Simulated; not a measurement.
# Ba on the Al(100) surface

Ba atoms on one face of an Al(100) slab of four planes, one for every nine atoms of the outermost plane. The atoms were relaxed with PBE. Deeper planes are drawn paler.

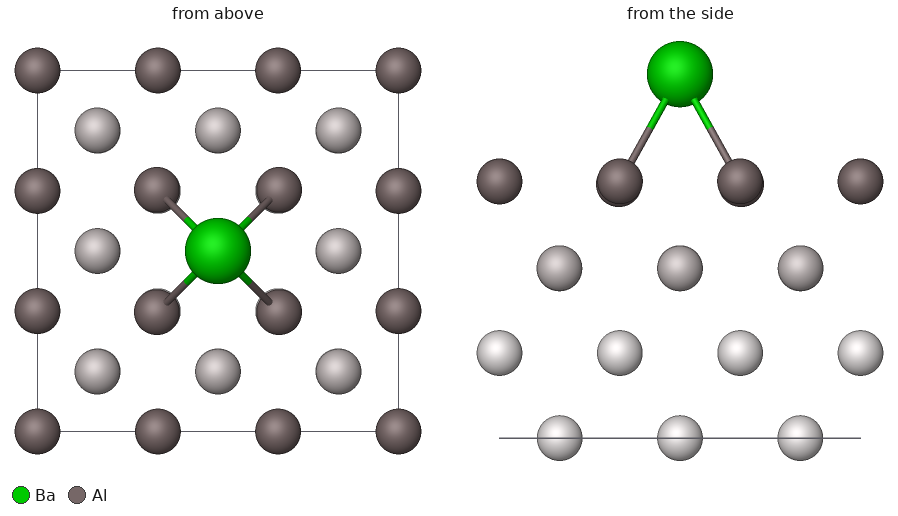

Each Ba sits in a hollow between four atoms, 2.58 Å above the outermost plane of Al, with Ba–Al distances of 3.33 Å. Whether another site would be lower in energy isn't told by this run.

The run (relaxation of atoms, PBE, BaAl36, 37 atoms, k-mesh 4×4×1, cutoff 420 eV) took 4.3 min on 2 threads of Intel Xeon Platinum 8259CL at 2.50GHz (Skylake/Cascade Lake), shared host.
